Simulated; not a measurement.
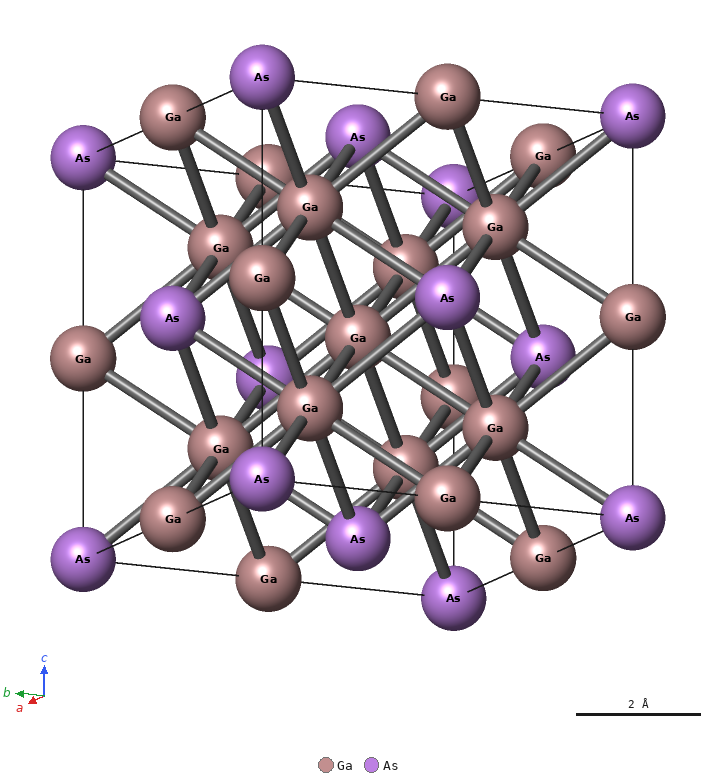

*The input geometry (ball-and-stick view of the cell 4 times as large as that of the calculation, set on its symmetry axes, seen at an oblique angle).*

## Ga3As (charge +6): single-point calculation

System: Ga3As (4 atoms in the cell, total charge +6).
Method: DFT, r2SCAN, plane waves, PAW, no spin polarisation.

The structure was made by swapping elements on the sites of another compound; it need not be a known phase. Some settings of this run were made unusual or wrong on purpose.

Input file
```yaml
crystal:
  lattice:
    - [0.0, 3.3396669065, 3.3396669065]
    - [3.3396669065, 0.0, 3.3396669065]
    - [3.3396669065, 3.3396669065, 0.0]
  atoms:
    - { symbol: Ga, position: [0.5, 0.5, 0.5] }
    - { symbol: Ga, position: [0.25, 0.25, 0.25] }
    - { symbol: Ga, position: [0.75, 0.75, 0.75] }
    - { symbol: As, position: [0.0, 0.0, 0.0] }
basis:
  ecutwfc: 500
kpoints:
  mp_grid: { grid: [12, 12, 12] }
hamiltonian:
  xc: r2scan
scf:
  occupations: { method: gaussian, width: 0.1 }
  max_iter: 50
output:
  forces: true
  eigenvalues: true
  stress: true
total_charge: 6
```

Machine: 1 thread of Arm Neoverse V2, 24 GiB of memory available, shared host.

Run as:
```bash
dft run input.yaml --threads 1 --pin off --max-ram 3072MiB --backend cpu --events-out ev --progress --plain --runs-dir out
```

The program's output
```
Engine: dft, aarch64-unknown-linux-gnu
Pseudopotentials: kind: paw
Pseudopotential: Ga, paw, valence charge 13, recommended cutoff 500 eV (meta_gga), Ga.paw
Pseudopotential: As, paw, valence charge 15, recommended cutoff 500 eV (meta_gga), As.paw
Functional definition: r2SCAN
  parameter k0 = 0.174
  parameter k1 = 0.065
  parameter a1 = 4.9479
  exchange = r2scan_x(k0 = k0, k1 = k1, a1 = a1)
  correlation = r2scan_c
Crystal: 4 atoms, lattice volume = 74.497 Å³
Basis set: ecut = 500 eV, 1917 PW (Γ), exchange–correlation on 144×144×144 points (64 copies of the dense FFT grid, shifted against one another)
Bands: 29, of which v1, the nominal top of the filled ones, is band 24 counted from 1 (23 counted from 0)
Symmetry: 48 space group operations
Space group: Fm-3m (ITA 225), of the structure as read, at distance tolerance 4.2e-5 Å
k-points: 72 of 1728
Non-local potential: Ga, projectors of the file, l = 0: 2, l = 1: 2, l = 2: 3, l = 3: 1
Non-local potential: As, projectors of the file, l = 0: 2, l = 1: 2, l = 2: 3, l = 3: 1
PAW form: soft (Blöchl's): semilocal exchange-correlation on the pseudo side does not see the compensation charge
PAW frozen core: Ga, regenerated for the run's functional (the file was generated under x = pbe(κ = 0.804, μ = 0.2195149727645171), c = pbe(β = 0.06672455060314922))
PAW frozen core: As, regenerated for the run's functional (the file was generated under x = pbe(κ = 0.804, μ = 0.2195149727645171), c = pbe(β = 0.06672455060314922))
PAW one-centre angular grid: Ga, 590 points (default); XC on 160 Gauss nodes
PAW one-centre angular grid: As, 590 points (default); XC on 160 Gauss nodes
Initial density: superposition of atomic densities (neutral atoms scaled as one to the charged cell's electrons: chi_scale 0, normalization atom), corrected by the library's trained network
Initial wavefunctions: pseudopotential atomic-orbital guess
Functional: x = r2scan, c = r2scan; τ floored in thin density (d = 2e-4 eV/Å³)
SCF iter   1: F=—  HF=-16331.348374 eV  |F-HF|=—  |Δ(HF+E_count)|=         —  Δρ=4.55e-1  dr2=8.00e1  dr2_τ=8.39e-2  ethr=1.77e-3  ⟨swp⟩=5.1  Hψ=7388  notcnv=0
preconditioner: auto → Kerker (q_TF=auto, 2.536 Å⁻¹)  [metal: Δε(μ)=0.015 eV  Ē_g=6.590 eV  σ=0.100 eV  W_gap=0.08  n_scr=14 (ndim 8)  ℏωp=12.2 eV  f_vac=0.000  D(μ)=1.91/eV (n_scr^D=14)]
SCF iter   2: F=—  HF=-16301.153430 eV  |F-HF|=—  |Δ(HF+E_count)|=    3.02e1  Δρ=2.32e-1  dr2=2.53e1  dr2_τ=8.64e-2  ethr=1.77e-3  ⟨swp⟩=3.4  Hψ=6434  notcnv=0  defer=41
SCF iter   3: F=—  HF=-16289.959131 eV  |F-HF|=—  |Δ(HF+E_count)|=    1.12e1  Δρ=5.15e-2  dr2=2.26e0  dr2_τ=1.50e-2  ethr=1.77e-3  ⟨swp⟩=3.6  Hψ=4781  notcnv=0  defer=41
SCF iter   4: F=—  HF=-16289.380960 eV  |F-HF|=—  |Δ(HF+E_count)|=   5.78e-1  Δρ=3.61e-2  dr2=4.15e-1  dr2_τ=6.78e-3  ethr=1.77e-3  ⟨swp⟩=2.6  Hψ=4620  notcnv=0  defer=34
SCF iter   5: F=—  HF=-16289.822776 eV  |F-HF|=—  |Δ(HF+E_count)|=   4.42e-1  Δρ=1.12e-2  dr2=1.46e-1  dr2_τ=1.32e-3  ethr=8.65e-4  ⟨swp⟩=2.9  Hψ=4036  notcnv=0  defer=37
SCF iter   6: F=—  HF=-16289.777144 eV  |F-HF|=—  |Δ(HF+E_count)|=   4.56e-2  Δρ=5.41e-3  dr2=2.55e-2  dr2_τ=1.09e-4  ethr=3.04e-4  ⟨swp⟩=2.6  Hψ=4318  notcnv=0  defer=46
SCF iter   7: F=—  HF=-16289.783911 eV  |F-HF|=—  |Δ(HF+E_count)|=   6.77e-3  Δρ=2.21e-3  dr2=5.24e-3  dr2_τ=2.68e-5  ethr=5.32e-5  ⟨swp⟩=2.0  Hψ=4167  notcnv=0  defer=46
SCF iter   8: F=—  HF=-16289.789218 eV  |F-HF|=—  |Δ(HF+E_count)|=   5.31e-3  Δρ=4.11e-4  dr2=1.36e-4  dr2_τ=1.09e-6  ethr=1.09e-5  ⟨swp⟩=3.0  Hψ=3804  notcnv=0  defer=46
SCF iter   9: F=—  HF=-16289.789386 eV  |F-HF|=—  |Δ(HF+E_count)|=   1.68e-4  Δρ=2.17e-4  dr2=3.32e-5  dr2_τ=3.53e-7  ethr=2.82e-7  ⟨swp⟩=2.0  Hψ=3809  notcnv=0  defer=46
SCF iter  10: F=—  HF=-16289.789357 eV  |F-HF|=—  |Δ(HF+E_count)|=   2.85e-5  Δρ=6.20e-5  dr2=3.57e-6  dr2_τ=2.70e-8  ethr=6.91e-8  ⟨swp⟩=2.0  Hψ=3440  notcnv=0  defer=46
SCF iter  11: F=—  HF=-16289.789363 eV  |F-HF|=—  |Δ(HF+E_count)|=   5.48e-6  Δρ=2.78e-5  dr2=6.24e-7  dr2_τ=3.91e-9  ethr=7.44e-9  ⟨swp⟩=2.0  Hψ=3406  notcnv=0  defer=46
SCF iter  12: F=-16289.789363 eV  HF=-16289.789363 eV  |F-HF|=3.02e-8  |Δ(HF+E_count)|=   8.25e-7  Δρ=5.66e-6  dr2=2.19e-8  dr2_τ=3.34e-10  ethr=2.08e-10  ⟨swp⟩=6.4  Hψ=10572  notcnv=0
SCF 1 converged in 12 iterations: F = -16289.789363 eV  dr2 = 2.19e-8
  greatest PAW one-centre occupation: 0.999 electrons in one spin orbital (limit 2), on the As atom at site 3 (counted from 0), in its partial waves of l = 2
```

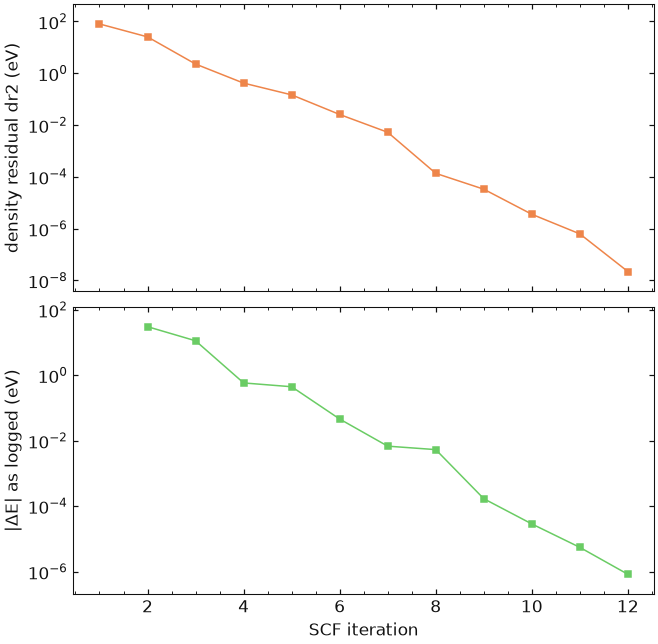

*Convergence of the self-consistent field: density residual dr2 and size of the energy change against the SCF iteration.*

The residual falls at every step.

```
SCF converged after 12 iterations
Free energy (F): -16289.789363 eV
Harris-Foulkes:  -16289.789363 eV  (|F-HF|=3.02e-8)
Internal energy: -16289.782072 eV  (E = F + TS)
E sigma→0 (E₀):  -16289.785718 eV
Entropy (-TS):   -0.007291 eV (-1.823 meV/atom)
Fermi energy:    8.063941 eV
--- Per-component energies (eV) ---
  E_band       = -376.160500
  E_kinetic    = 372.879628
  E_local      = -6827.730982  (includes V_loc(G=0)·N_el)
  E_nonlocal   = 614.136444
  E_hartree    = 3358.125524
  E_xc         = -193.854015
  E_vxc        = -166.511073  (∫ρ·V_xc dr)
  E_paw        = -7878.524949  (= ΣΔE_a)
  E_vpaw       = -1092.963672  (= ΣTr[D̂ρ^β])
  E_aug_tail   = -0.000128  (compensation charges beyond the density's cutoff)
  E_vtau       = 7.779192  (kinetic-family band-sum trace: ∫τ·v_τ [+ j·A + Jᵃ·Aᵃ] dr)
  E_ewald      = -5731.396976
  E_core_change = -3.416617  (= ΣΔE_core)
  E_smearing   = -0.007291  (= −TS)
  E_closure    = -0.000000  (closes the sum)
  E_deformation_potential = 100.047022  (in the stress; not in F)
  Σ components = -16289.789363   (vs F -16289.789363, Δ=0.00e0)
--- Forces (eV/Å), atoms counted from 1 ---
  atom   1  Ga     0.00000000     0.00000000    -0.00000000
  atom   2  Ga    -0.00000000     0.00000000     0.00000000
  atom   3  Ga    -0.00000000    -0.00000000     0.00000000
  atom   4  As     0.00000000    -0.00000000     0.00000000
  max |Σ_I F_I| component: 6.94e-18 eV/Å
--- Stress (GPa, compression-positive) ---
       34.692780       0.000000      -0.000000
        0.000000      34.692780      -0.000000
       -0.000000       0.000000      34.692780
  P = ⅓ Tr σ = 34.6928 GPa (346.928 kbar)
--- Band table (eV; the first three rows and the last of 72) ---
  k-point 0: bands = ["-27.8020", "-27.8020", "-27.8020", "-27.7962", "-27.7962", "-4.4145", "-4.4145", "-4.3852", "-4.3852", "-4.3852", "-4.3558", "-4.3558", "-4.3558", "-4.2194", "-4.2194", "-4.2165", "-4.2165", "-4.1973", "-4.1973", "-4.1973", "-2.1320", "5.1487", "8.9990", "8.9990", "8.9990", "9.6758", "11.9408", "11.9408", "11.9408"]
  k-point 1: bands = ["-27.8020", "-27.8020", "-27.8020", "-27.7962", "-27.7962", "-4.4120", "-4.4120", "-4.3965", "-4.3901", "-4.3901", "-4.3498", "-4.3498", "-4.3418", "-4.2209", "-4.2209", "-4.2199", "-4.2199", "-4.2027", "-4.1952", "-4.1952", "-2.0814", "5.0164", "8.7880", "8.9360", "8.9360", "9.5682", "11.7182", "12.0136", "12.0136"]
  k-point 2: bands = ["-27.8020", "-27.8020", "-27.8020", "-27.7962", "-27.7962", "-4.4123", "-4.4070", "-4.4070", "-4.3968", "-4.3968", "-4.3378", "-4.3378", "-4.3173", "-4.2308", "-4.2308", "-4.2221", "-4.2221", "-4.2189", "-4.1915", "-4.1915", "-1.9344", "4.6482", "8.0876", "8.7894", "8.7894", "9.9282", "10.8904", "12.0041", "12.0041"]
  k-point 71: bands = ["-27.8019", "-27.8019", "-27.8018", "-27.7962", "-27.7961", "-4.4353", "-4.4219", "-4.4128", "-4.4128", "-4.3561", "-4.3149", "-4.3149", "-4.2843", "-4.2692", "-4.2525", "-4.2525", "-4.2479", "-4.2030", "-4.2030", "-4.1624", "-0.7616", "4.4763", "4.4763", "4.8286", "9.6940", "10.9338", "11.0892", "11.0892", "15.2789"]
```

What the run reported

```tsv
quantity	value
outcome	converged
space group (tolerance 0.01 Å)	Fm-3m (225)
electrons treated	48
free energy	−16289.7894 eV
Fermi energy	8.064 eV
gap on the k-point mesh	none (metallic)
pressure	34.69 GPa
largest force (length of the vector)	under 0.001 eV/Å
wall time	33 s
peak memory	0.64 GiB
```

A setting was made wrong on purpose: a charge that the system can't hold (`total_charge`). The cell cannot bind or give up so many electrons; the background charge dominates. The program still converged, but the numbers can't be taken as results for the intended system.
